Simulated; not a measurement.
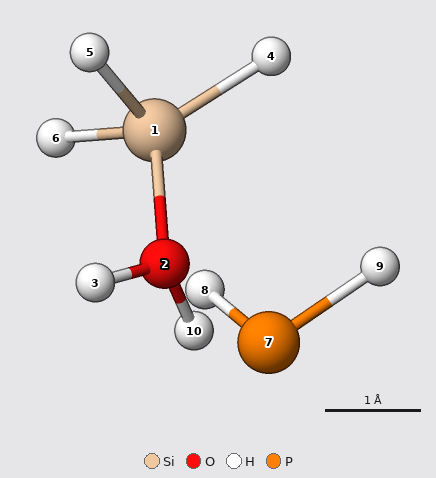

*The starting structure (ball-and-stick view, seen at a tilt; atoms are numbered from 1 in the order of the input).*

Bond lengths as drawn: H–O 0.97 to 1.07 Å, H–P 1.42 Å, H–Si 1.49 to 1.51 Å and O–Si 1.86 Å.

## Molecular dynamics of SiPH$_{7}$O (part 1 of 5)

- system: SiPH$_{7}$O
- method: RKS PBE0-D4/def2-SVP

It belongs to a series of runs on one base structure; here: dynamics from the highest image of the converged band. Figures and captions count atoms from 1; the log counts them from 0 in places.

The input
```yaml
crystal:
  periodic: [false, false, false]
  atoms:
    - { symbol: Si, position_ang: [0.017491, -0.21072, -0.00432] }
    - { symbol: O, position_ang: [0.074628, -0.035893, 1.845209] }
    - { symbol: H, position_ang: [-0.689346, 0.295335, 2.349713] }
    - { symbol: H, position_ang: [1.24495, 0.083025, -0.78817] }
    - { symbol: H, position_ang: [-0.7577, 1.087701, -0.060605] }
    - { symbol: H, position_ang: [-0.94226, -1.192855, -0.577983] }
    - { symbol: P, position_ang: [1.357739, -2.450496, 1.102094] }
    - { symbol: H, position_ang: [0.75089, -3.082543, -0.016399] }
    - { symbol: H, position_ang: [2.513597, -1.980669, 0.419231] }
    - { symbol: H, position_ang: [0.451509, -1.024385, 1.99433] }
basis:
  gaussian: { orbitals: def2-SVP }
hamiltonian:
  xc: pbe0
  dispersion: d4
md:
  timestep: 0.5
  n_steps: 200
  ensemble: nve
  temperature: 300.0
  initial_velocities: maxwell_boltzmann
  seed: 6235
```

Command:
```bash
dft run input.yaml --threads 2 --pin off --max-ram 3072MiB --backend cpu --events-out ev --progress --plain --runs-dir out
```

The program's output
```
Engine: dft, aarch64-unknown-linux-gnu
Functional definition: PBE0
  parameter a = 0.25
  parameter kappa = 0.804
  parameter beta = 0.06672455060314922
  exchange = (1 - a)*pbe_x(kappa = kappa, mu = beta*pi^2/3) + a*exact_x
  correlation = pbe_c(beta = beta)
875 factors; integrals over basis functions are off by at most 4.0e-4 eV
mean field evaluation 1: about -19307.2170 eV, gradient 3.5e1 eV
mean field evaluation 2: about -19305.4610 eV, gradient 4.8e1 eV
mean field evaluation 4: about -19309.4825 eV, gradient 1.3e0 eV
mean field evaluation 8: about -19309.4856 eV, gradient 7.7e-3 eV
mean field -19309.48561531 eV, -709.6105079232 hartree, gradient 1.7e-5 eV, S^2 0.000000; 0 other end points of the search recorded, 0 dependent functions left out
the calculation of the forces begins
reference -19309.48564007 eV, -709.6105088331 hartree; 22, 22 occupied and 63, 63 virtual orbitals, 875 factors
md step     0: t =     0.00 fs  T =   300.0 K  F+E_penalty+E_count = -19309.64616896 eV  E_kin = 0.310224 eV  conserved = -19309.33594496 eV  (23 SCF iters)
these checks for a lower state are left out or cut short: starts, cluster_reference, orbital_swaps, neighbouring_geometries, increment
875 factors; integrals over basis functions are off by at most 4.0e-4 eV
mean field evaluation 16: about -19309.4849 eV, gradient 3.3e-3 eV
mean field -19309.48181465 eV, -709.6103682516 hartree, gradient 2.7e-5 eV, S^2 0.000000; 0 other end points of the search recorded, 0 dependent functions left out
the calculation of the forces begins
reference -19309.48183946 eV, -709.6103691634 hartree; 22, 22 occupied and 63, 63 virtual orbitals, 875 factors
md step     1: t =     0.50 fs  T =   296.4 K  F+E_penalty+E_count = -19309.64235453 eV  E_kin = 0.306455 eV  conserved = -19309.33589939 eV  (23 SCF iters)
[... from here on the SCF iterations and repeated set-up lines of each step are left out, up to the last step ...]
md step     2: t =     1.00 fs  T =   286.3 K  F+E_penalty+E_count = -19309.63185360 eV  E_kin = 0.296087 eV  conserved = -19309.33576610 eV  (23 SCF iters)
md step     3: t =     1.50 fs  T =   271.9 K  F+E_penalty+E_count = -19309.61678490 eV  E_kin = 0.281189 eV  conserved = -19309.33559601 eV  (23 SCF iters)
md step     4: t =     2.00 fs  T =   255.7 K  F+E_penalty+E_count = -19309.59986631 eV  E_kin = 0.264427 eV  conserved = -19309.33543886 eV  (23 SCF iters)
md step     5: t =     2.50 fs  T =   240.1 K  F+E_penalty+E_count = -19309.58360774 eV  E_kin = 0.248275 eV  conserved = -19309.33533303 eV  (24 SCF iters)
md step     6: t =     3.00 fs  T =   226.7 K  F+E_penalty+E_count = -19309.56970331 eV  E_kin = 0.234408 eV  conserved = -19309.33529562 eV  (24 SCF iters)
md step     7: t =     3.50 fs  T =   216.1 K  F+E_penalty+E_count = -19309.55875211 eV  E_kin = 0.223430 eV  conserved = -19309.33532168 eV  (24 SCF iters)
md step     8: t =     4.00 fs  T =   207.9 K  F+E_penalty+E_count = -19309.55033903 eV  E_kin = 0.214954 eV  conserved = -19309.33538540 eV  (24 SCF iters)
md step     9: t =     4.50 fs  T =   201.2 K  F+E_penalty+E_count = -19309.54345273 eV  E_kin = 0.208007 eV  conserved = -19309.33544590 eV  (24 SCF iters)
md step    10: t =     5.00 fs  T =   195.0 K  F+E_penalty+E_count = -19309.53712999 eV  E_kin = 0.201668 eV  conserved = -19309.33546243 eV  (24 SCF iters)
md step    11: t =     5.50 fs  T =   189.2 K  F+E_penalty+E_count = -19309.53108467 eV  E_kin = 0.195668 eV  conserved = -19309.33541633 eV  (24 SCF iters)
md step    12: t =     6.00 fs  T =   184.4 K  F+E_penalty+E_count = -19309.52598350 eV  E_kin = 0.190655 eV  conserved = -19309.33532892 eV  (24 SCF iters)
md step    13: t =     6.50 fs  T =   181.7 K  F+E_penalty+E_count = -19309.52311273 eV  E_kin = 0.187856 eV  conserved = -19309.33525641 eV  (24 SCF iters)
md step    14: t =     7.00 fs  T =   182.1 K  F+E_penalty+E_count = -19309.52353074 eV  E_kin = 0.188277 eV  conserved = -19309.33525355 eV  (24 SCF iters)
md step    15: t =     7.50 fs  T =   185.6 K  F+E_penalty+E_count = -19309.52724839 eV  E_kin = 0.191916 eV  conserved = -19309.33533241 eV  (24 SCF iters)
md step    16: t =     8.00 fs  T =   191.1 K  F+E_penalty+E_count = -19309.53307373 eV  E_kin = 0.197629 eV  conserved = -19309.33544428 eV  (24 SCF iters)
md step    17: t =     8.50 fs  T =   197.1 K  F+E_penalty+E_count = -19309.53933629 eV  E_kin = 0.203823 eV  conserved = -19309.33551299 eV  (24 SCF iters)
md step    18: t =     9.00 fs  T =   202.6 K  F+E_penalty+E_count = -19309.54503094 eV  E_kin = 0.209548 eV  conserved = -19309.33548282 eV  (24 SCF iters)
md step    19: t =     9.50 fs  T =   208.2 K  F+E_penalty+E_count = -19309.55066617 eV  E_kin = 0.215317 eV  conserved = -19309.33534949 eV  (24 SCF iters)
md step    20: t =    10.00 fs  T =   215.9 K  F+E_penalty+E_count = -19309.55836027 eV  E_kin = 0.223207 eV  conserved = -19309.33515337 eV  (24 SCF iters)
md step    21: t =    10.50 fs  T =   228.5 K  F+E_penalty+E_count = -19309.57122711 eV  E_kin = 0.236267 eV  conserved = -19309.33496025 eV  (24 SCF iters)
md step    22: t =    11.00 fs  T =   249.0 K  F+E_penalty+E_count = -19309.59236890 eV  E_kin = 0.257533 eV  conserved = -19309.33483578 eV  (24 SCF iters)
md step    23: t =    11.50 fs  T =   279.5 K  F+E_penalty+E_count = -19309.62385353 eV  E_kin = 0.289022 eV  conserved = -19309.33483149 eV  (24 SCF iters)
md step    24: t =    12.00 fs  T =   320.1 K  F+E_penalty+E_count = -19309.66593437 eV  E_kin = 0.330959 eV  conserved = -19309.33497489 eV  (24 SCF iters)
md step    25: t =    12.50 fs  T =   368.8 K  F+E_penalty+E_count = -19309.71666064 eV  E_kin = 0.381393 eV  conserved = -19309.33526771 eV  (24 SCF iters)
md step    26: t =    13.00 fs  T =   421.9 K  F+E_penalty+E_count = -19309.77192355 eV  E_kin = 0.436238 eV  conserved = -19309.33568590 eV  (24 SCF iters)
md step    27: t =    13.50 fs  T =   473.6 K  F+E_penalty+E_count = -19309.82592213 eV  E_kin = 0.489739 eV  conserved = -19309.33618308 eV  (24 SCF iters, 3 dispersion substeps)
md step    28: t =    14.00 fs  T =   517.6 K  F+E_penalty+E_count = -19309.87197356 eV  E_kin = 0.535279 eV  conserved = -19309.33669442 eV  (24 SCF iters, 3 dispersion substeps)
md step    29: t =    14.50 fs  T =   547.8 K  F+E_penalty+E_count = -19309.90358762 eV  E_kin = 0.566452 eV  conserved = -19309.33713569 eV  (24 SCF iters, 3 dispersion substeps)
md step    30: t =    15.00 fs  T =   559.3 K  F+E_penalty+E_count = -19309.91578803 eV  E_kin = 0.578394 eV  conserved = -19309.33739408 eV  (24 SCF iters, 3 dispersion substeps)
md step    31: t =    15.50 fs  T =   550.7 K  F+E_penalty+E_count = -19309.90678082 eV  E_kin = 0.569458 eV  conserved = -19309.33732308 eV  (24 SCF iters, 3 dispersion substeps)
md step    32: t =    16.00 fs  T =   525.3 K  F+E_penalty+E_count = -19309.87998961 eV  E_kin = 0.543202 eV  conserved = -19309.33678755 eV  (24 SCF iters, 3 dispersion substeps)
md step    33: t =    16.50 fs  T =   493.1 K  F+E_penalty+E_count = -19309.84571797 eV  E_kin = 0.509914 eV  conserved = -19309.33580388 eV  (24 SCF iters, 3 dispersion substeps)
md step    34: t =    17.00 fs  T =   469.7 K  F+E_penalty+E_count = -19309.82043677 eV  E_kin = 0.485748 eV  conserved = -19309.33468915 eV  (24 SCF iters, 3 dispersion substeps)
md step    35: t =    17.50 fs  T =   471.7 K  F+E_penalty+E_count = -19309.82177445 eV  E_kin = 0.487779 eV  conserved = -19309.33399549 eV  (24 SCF iters, 3 dispersion substeps)
md step    36: t =    18.00 fs  T =   508.9 K  F+E_penalty+E_count = -19309.86039467 eV  E_kin = 0.526250 eV  conserved = -19309.33414439 eV  (24 SCF iters, 3 dispersion substeps)
md step    37: t =    18.50 fs  T =   579.2 K  F+E_penalty+E_count = -19309.93396763 eV  E_kin = 0.598898 eV  conserved = -19309.33506995 eV  (24 SCF iters, 3 dispersion substeps)
md step    38: t =    19.00 fs  T =   669.1 K  F+E_penalty+E_count = -19310.02815893 eV  E_kin = 0.691888 eV  conserved = -19309.33627071 eV  (24 SCF iters, 3 dispersion substeps)
md step    39: t =    19.50 fs  T =   760.8 K  F+E_penalty+E_count = -19310.12393866 eV  E_kin = 0.786730 eV  conserved = -19309.33720825 eV  (24 SCF iters, 3 dispersion substeps)
md step    40: t =    20.00 fs  T =   839.4 K  F+E_penalty+E_count = -19310.20564783 eV  E_kin = 0.868015 eV  conserved = -19309.33763276 eV  (24 SCF iters, 3 dispersion substeps)
md step    41: t =    20.50 fs  T =   896.9 K  F+E_penalty+E_count = -19310.26508336 eV  E_kin = 0.927482 eV  conserved = -19309.33760173 eV  (24 SCF iters, 3 dispersion substeps)
md step    42: t =    21.00 fs  T =   932.0 K  F+E_penalty+E_count = -19310.30107802 eV  E_kin = 0.963771 eV  conserved = -19309.33730723 eV  (24 SCF iters, 3 dispersion substeps)
md step    43: t =    21.50 fs  T =   947.7 K  F+E_penalty+E_count = -19310.31689691 eV  E_kin = 0.979981 eV  conserved = -19309.33691617 eV  (24 SCF iters, 3 dispersion substeps)
md step    44: t =    22.00 fs  T =   948.9 K  F+E_penalty+E_count = -19310.31778945 eV  E_kin = 0.981278 eV  conserved = -19309.33651107 eV  (24 SCF iters, 3 dispersion substeps)
md step    45: t =    22.50 fs  T =   941.5 K  F+E_penalty+E_count = -19310.30967868 eV  E_kin = 0.973572 eV  conserved = -19309.33610666 eV  (23 SCF iters, 3 dispersion substeps)
md step    46: t =    23.00 fs  T =   931.4 K  F+E_penalty+E_count = -19310.29879587 eV  E_kin = 0.963094 eV  conserved = -19309.33570222 eV  (23 SCF iters, 3 dispersion substeps)
md step    47: t =    23.50 fs  T =   924.7 K  F+E_penalty+E_count = -19310.29152981 eV  E_kin = 0.956205 eV  conserved = -19309.33532490 eV  (23 SCF iters, 3 dispersion substeps)
md step    48: t =    24.00 fs  T =   927.2 K  F+E_penalty+E_count = -19310.29387806 eV  E_kin = 0.958840 eV  conserved = -19309.33503813 eV  (23 SCF iters, 3 dispersion substeps)
md step    49: t =    24.50 fs  T =   943.4 K  F+E_penalty+E_count = -19310.31043047 eV  E_kin = 0.975528 eV  conserved = -19309.33490266 eV  (23 SCF iters, 3 dispersion substeps)
md step    50: t =    25.00 fs  T =   975.2 K  F+E_penalty+E_count = -19310.34341285 eV  E_kin = 1.008474 eV  conserved = -19309.33493861 eV  (22 SCF iters, 3 dispersion substeps)
md step    51: t =    25.50 fs  T =  1022.4 K  F+E_penalty+E_count = -19310.39236908 eV  E_kin = 1.057249 eV  conserved = -19309.33511981 eV  (23 SCF iters, 3 dispersion substeps)
md step    52: t =    26.00 fs  T =  1082.3 K  F+E_penalty+E_count = -19310.45455761 eV  E_kin = 1.119151 eV  conserved = -19309.33540703 eV  (23 SCF iters, 3 dispersion substeps)
md step    53: t =    26.50 fs  T =  1150.6 K  F+E_penalty+E_count = -19310.52557589 eV  E_kin = 1.189793 eV  conserved = -19309.33578251 eV  (23 SCF iters, 3 dispersion substeps)
md step    54: t =    27.00 fs  T =  1221.8 K  F+E_penalty+E_count = -19310.59969964 eV  E_kin = 1.263449 eV  conserved = -19309.33625076 eV  (23 SCF iters, 3 dispersion substeps)
md step    55: t =    27.50 fs  T =  1289.2 K  F+E_penalty+E_count = -19310.66990611 eV  E_kin = 1.333100 eV  conserved = -19309.33680655 eV  (23 SCF iters, 3 dispersion substeps)
md step    56: t =    28.00 fs  T =  1344.8 K  F+E_penalty+E_count = -19310.72806066 eV  E_kin = 1.390675 eV  conserved = -19309.33738589 eV  (23 SCF iters, 3 dispersion substeps)
md step    57: t =    28.50 fs  T =  1381.0 K  F+E_penalty+E_count = -19310.76595378 eV  E_kin = 1.428115 eV  conserved = -19309.33783922 eV  (23 SCF iters, 3 dispersion substeps)
md step    58: t =    29.00 fs  T =  1392.2 K  F+E_penalty+E_count = -19310.77757482 eV  E_kin = 1.439623 eV  conserved = -19309.33795178 eV  (23 SCF iters, 3 dispersion substeps)
md step    59: t =    29.50 fs  T =  1377.8 K  F+E_penalty+E_count = -19310.76226597 eV  E_kin = 1.424732 eV  conserved = -19309.33753443 eV  (22 SCF iters, 3 dispersion substeps)
md step    60: t =    30.00 fs  T =  1344.9 K  F+E_penalty+E_count = -19310.72734314 eV  E_kin = 1.390763 eV  conserved = -19309.33658038 eV  (23 SCF iters, 3 dispersion substeps)
md step    61: t =    30.50 fs  T =  1307.9 K  F+E_penalty+E_count = -19310.68790792 eV  E_kin = 1.352518 eV  conserved = -19309.33539040 eV  (23 SCF iters, 3 dispersion substeps)
md step    62: t =    31.00 fs  T =  1284.0 K  F+E_penalty+E_count = -19310.66221809 eV  E_kin = 1.327727 eV  conserved = -19309.33449088 eV  (23 SCF iters, 3 dispersion substeps)
md step    63: t =    31.50 fs  T =  1285.8 K  F+E_penalty+E_count = -19310.66394342 eV  E_kin = 1.329629 eV  conserved = -19309.33431444 eV  (23 SCF iters, 3 dispersion substeps)
md step    64: t =    32.00 fs  T =  1316.1 K  F+E_penalty+E_count = -19310.69585462 eV  E_kin = 1.360959 eV  conserved = -19309.33489527 eV  (23 SCF iters, 3 dispersion substeps)
md step    65: t =    32.50 fs  T =  1366.8 K  F+E_penalty+E_count = -19310.74921858 eV  E_kin = 1.413342 eV  conserved = -19309.33587650 eV  (22 SCF iters, 3 dispersion substeps)
md step    66: t =    33.00 fs  T =  1423.6 K  F+E_penalty+E_count = -19310.80887423 eV  E_kin = 1.472079 eV  conserved = -19309.33679506 eV  (22 SCF iters, 3 dispersion substeps)
md step    67: t =    33.50 fs  T =  1472.5 K  F+E_penalty+E_count = -19310.86007623 eV  E_kin = 1.522731 eV  conserved = -19309.33734556 eV  (22 SCF iters, 3 dispersion substeps)
md step    68: t =    34.00 fs  T =  1504.6 K  F+E_penalty+E_count = -19310.89330050 eV  E_kin = 1.555853 eV  conserved = -19309.33744715 eV  (22 SCF iters, 3 dispersion substeps)
md step    69: t =    34.50 fs  T =  1516.9 K  F+E_penalty+E_count = -19310.90580638 eV  E_kin = 1.568626 eV  conserved = -19309.33717993 eV  (22 SCF iters, 3 dispersion substeps)
md step    70: t =    35.00 fs  T =  1512.5 K  F+E_penalty+E_count = -19310.90070161 eV  E_kin = 1.564005 eV  conserved = -19309.33669651 eV  (23 SCF iters, 3 dispersion substeps)
md step    71: t =    35.50 fs  T =  1497.6 K  F+E_penalty+E_count = -19310.88475412 eV  E_kin = 1.548598 eV  conserved = -19309.33615565 eV  (23 SCF iters, 3 dispersion substeps)
md step    72: t =    36.00 fs  T =  1479.8 K  F+E_penalty+E_count = -19310.86596234 eV  E_kin = 1.530281 eV  conserved = -19309.33568143 eV  (23 SCF iters, 3 dispersion substeps)
md step    73: t =    36.50 fs  T =  1466.2 K  F+E_penalty+E_count = -19310.85154676 eV  E_kin = 1.516198 eV  conserved = -19309.33534902 eV  (23 SCF iters, 3 dispersion substeps)
md step    74: t =    37.00 fs  T =  1461.7 K  F+E_penalty+E_count = -19310.84667645 eV  E_kin = 1.511492 eV  conserved = -19309.33518424 eV  (23 SCF iters, 3 dispersion substeps)
md step    75: t =    37.50 fs  T =  1468.8 K  F+E_penalty+E_count = -19310.85397864 eV  E_kin = 1.518809 eV  conserved = -19309.33516993 eV  (23 SCF iters, 3 dispersion substeps)
md step    76: t =    38.00 fs  T =  1487.8 K  F+E_penalty+E_count = -19310.87373581 eV  E_kin = 1.538477 eV  conserved = -19309.33525863 eV  (23 SCF iters, 3 dispersion substeps)
md step    77: t =    38.50 fs  T =  1517.5 K  F+E_penalty+E_count = -19310.90459761 eV  E_kin = 1.569212 eV  conserved = -19309.33538607 eV  (23 SCF iters, 3 dispersion substeps)
md step    78: t =    39.00 fs  T =  1556.0 K  F+E_penalty+E_count = -19310.94457030 eV  E_kin = 1.609075 eV  conserved = -19309.33549561 eV  (23 SCF iters, 3 dispersion substeps)
md step    79: t =    39.50 fs  T =  1601.7 K  F+E_penalty+E_count = -19310.99190083 eV  E_kin = 1.656334 eV  conserved = -19309.33556730 eV  (23 SCF iters, 3 dispersion substeps)
md step    80: t =    40.00 fs  T =  1653.4 K  F+E_penalty+E_count = -19311.04536851 eV  E_kin = 1.709722 eV  conserved = -19309.33564663 eV  (23 SCF iters, 3 dispersion substeps)
md step    81: t =    40.50 fs  T =  1709.5 K  F+E_penalty+E_count = -19311.10359514 eV  E_kin = 1.767759 eV  conserved = -19309.33583572 eV  (23 SCF iters, 3 dispersion substeps)
md step    82: t =    41.00 fs  T =  1767.1 K  F+E_penalty+E_count = -19311.16354635 eV  E_kin = 1.827315 eV  conserved = -19309.33623138 eV  (23 SCF iters, 3 dispersion substeps)
md step    83: t =    41.50 fs  T =  1820.3 K  F+E_penalty+E_count = -19311.21917804 eV  E_kin = 1.882343 eV  conserved = -19309.33683460 eV  (23 SCF iters, 3 dispersion substeps)
md step    84: t =    42.00 fs  T =  1860.6 K  F+E_penalty+E_count = -19311.26154056 eV  E_kin = 1.924036 eV  conserved = -19309.33750430 eV  (23 SCF iters, 3 dispersion substeps)
md step    85: t =    42.50 fs  T =  1879.0 K  F+E_penalty+E_count = -19311.28102528 eV  E_kin = 1.943040 eV  conserved = -19309.33798575 eV  (22 SCF iters, 3 dispersion substeps)
md step    86: t =    43.00 fs  T =  1869.5 K  F+E_penalty+E_count = -19311.27125585 eV  E_kin = 1.933249 eV  conserved = -19309.33800659 eV  (23 SCF iters, 3 dispersion substeps)
md step    87: t =    43.50 fs  T =  1833.2 K  F+E_penalty+E_count = -19311.23312977 eV  E_kin = 1.895725 eV  conserved = -19309.33740484 eV  (22 SCF iters, 3 dispersion substeps)
md step    88: t =    44.00 fs  T =  1780.1 K  F+E_penalty+E_count = -19311.17701819 eV  E_kin = 1.840753 eV  conserved = -19309.33626514 eV  (22 SCF iters, 3 dispersion substeps)
md step    89: t =    44.50 fs  T =  1727.3 K  F+E_penalty+E_count = -19311.12113368 eV  E_kin = 1.786145 eV  conserved = -19309.33498840 eV  (26 SCF iters, 3 dispersion substeps)
md step    90: t =    45.00 fs  T =  1693.4 K  F+E_penalty+E_count = -19311.08527567 eV  E_kin = 1.751119 eV  conserved = -19309.33415709 eV  (26 SCF iters, 3 dispersion substeps)
md step    91: t =    45.50 fs  T =  1690.3 K  F+E_penalty+E_count = -19311.08213136 eV  E_kin = 1.747938 eV  conserved = -19309.33419378 eV  (26 SCF iters, 3 dispersion substeps)
md step    92: t =    46.00 fs  T =  1717.6 K  F+E_penalty+E_count = -19311.11112840 eV  E_kin = 1.776086 eV  conserved = -19309.33504288 eV  (24 SCF iters, 3 dispersion substeps)
md step    93: t =    46.50 fs  T =  1762.8 K  F+E_penalty+E_count = -19311.15914001 eV  E_kin = 1.822904 eV  conserved = -19309.33623623 eV  (24 SCF iters, 3 dispersion substeps)
md step    94: t =    47.00 fs  T =  1808.5 K  F+E_penalty+E_count = -19311.20739927 eV  E_kin = 1.870185 eV  conserved = -19309.33721473 eV  (24 SCF iters, 3 dispersion substeps)
md step    95: t =    47.50 fs  T =  1839.6 K  F+E_penalty+E_count = -19311.23989684 eV  E_kin = 1.902248 eV  conserved = -19309.33764907 eV  (24 SCF iters, 3 dispersion substeps)
md step    96: t =    48.00 fs  T =  1848.1 K  F+E_penalty+E_count = -19311.24861396 eV  E_kin = 1.911095 eV  conserved = -19309.33751861 eV  (24 SCF iters, 3 dispersion substeps)
md step    97: t =    48.50 fs  T =  1834.6 K  F+E_penalty+E_count = -19311.23418045 eV  E_kin = 1.897164 eV  conserved = -19309.33701610 eV  (24 SCF iters, 3 dispersion substeps)
md step    98: t =    49.00 fs  T =  1805.3 K  F+E_penalty+E_count = -19311.20320434 eV  E_kin = 1.866803 eV  conserved = -19309.33640148 eV  (24 SCF iters, 3 dispersion substeps)
md step    99: t =    49.50 fs  T =  1768.2 K  F+E_penalty+E_count = -19311.16439641 eV  E_kin = 1.828510 eV  conserved = -19309.33588628 eV  (24 SCF iters, 3 dispersion substeps)
md step   100: t =    50.00 fs  T =  1730.8 K  F+E_penalty+E_count = -19311.12532270 eV  E_kin = 1.789762 eV  conserved = -19309.33556032 eV  (24 SCF iters, 3 dispersion substeps)
md step   101: t =    50.50 fs  T =  1697.7 K  F+E_penalty+E_count = -19311.09090762 eV  E_kin = 1.755509 eV  conserved = -19309.33539898 eV  (24 SCF iters, 3 dispersion substeps)
md step   102: t =    51.00 fs  T =  1671.4 K  F+E_penalty+E_count = -19311.06371015 eV  E_kin = 1.728394 eV  conserved = -19309.33531595 eV  (24 SCF iters, 3 dispersion substeps)
md step   103: t =    51.50 fs  T =  1653.5 K  F+E_penalty+E_count = -19311.04512680 eV  E_kin = 1.709887 eV  conserved = -19309.33523943 eV  (24 SCF iters, 3 dispersion substeps)
md step   104: t =    52.00 fs  T =  1645.2 K  F+E_penalty+E_count = -19311.03643051 eV  E_kin = 1.701280 eV  conserved = -19309.33515060 eV  (24 SCF iters, 3 dispersion substeps)
md step   105: t =    52.50 fs  T =  1647.8 K  F+E_penalty+E_count = -19311.03906255 eV  E_kin = 1.703988 eV  conserved = -19309.33507481 eV  (24 SCF iters, 3 dispersion substeps)
```

Time and hardware: a run of the PBE0-D4/def2-SVP dynamics calculation behind this (10 atoms in its input) took 5.4 min on 2 threads of Intel Xeon Platinum 8259CL (Skylake/Cascade Lake), with a peak memory of 0.21 GiB. The host was shared, and the program was a development build.
